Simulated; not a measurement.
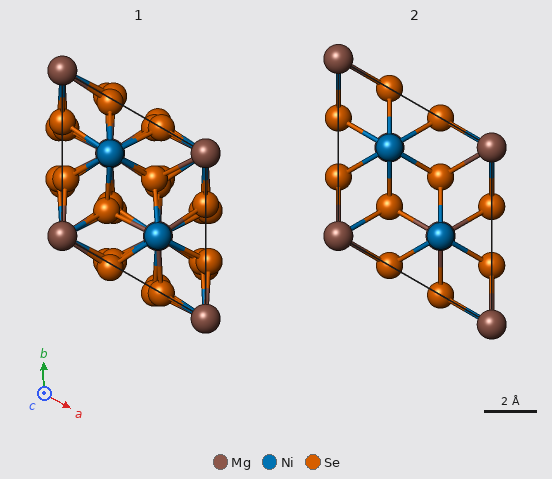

Two geometries of crystalline MgNi₂Se₃ (a generated structure, set up in R-3c) (coarse preliminary run), drawn at one scale. One is the start of a relaxation, the other its converged end. A ball-and-stick model of the conventional cell (3 times the calculation's cell), seen along the c axis. Lengths and directions refer to the drawn axes.

These are results of an electronic-structure code, DFT PBE, scalar-relativistic, plane waves, PAW, not measurements. (plane-wave cutoff 420 eV; k-point mesh 3 × 3 × 3; occupations gaussian; smearing width 0.1 eV; collinear spin; cell and atoms relaxed; force threshold 0.04 eV/Å; at most 70 steps)

Which geometry has the lower energy?

Structure 1 is the relaxed one. The largest moves relative to the cell, 0.16 Å, are those of Se atoms. Largest moves by element: Se 0.16 Å, Ni 0.10 Å. Mg stays in place. The drawn cell changes as follows: a = b 6.933 → 6.479 Å (−6.6 %), c 17.567 → 17.278 Å (−1.6 %); the volume changes by −14.1 %. Near-neighbour distances that change, for instance: Ni–Se 2.736 → 2.526 Å, Ni–Se 2.736 → 2.612 Å, Mg–Se 2.736 → 2.664 Å. Among the angles between lasting bonds that change: Ni–Se–Ni 64.7° → 75.0°, Se–Ni–Se 94.0° → 86.8°, Se–Ni–Se 180.0° → 172.8°. The space group stays R-3c (No. 167). Over 3 accepted moves (4 points after the start) the energy falls by 124 meV per atom. Largest force component: 0.59 eV/Å at the start, 0.0093 eV/Å at the end. The pressure goes from −8.46 to 0.07 GPa. At 1 point the geometry stayed and the basis and grid were re-selected for the new cell (energy shift of 0.6 meV per atom at most each time). The program noted that the starting moments weren't kept.

Run time: the PBE cell relaxation behind this (12 atoms in its input) took 4 min of wall time on 4 threads of Intel Xeon at 2.5 GHz (Skylake/Cascade Lake), with a peak memory of 1.1 GiB. Launch command: `dft run input.yaml --threads 4 --pin off --max-ram 8192MiB --backend cpu --events-out ev --progress --plain --runs-dir out`. The host was shared, and the program was a development build.
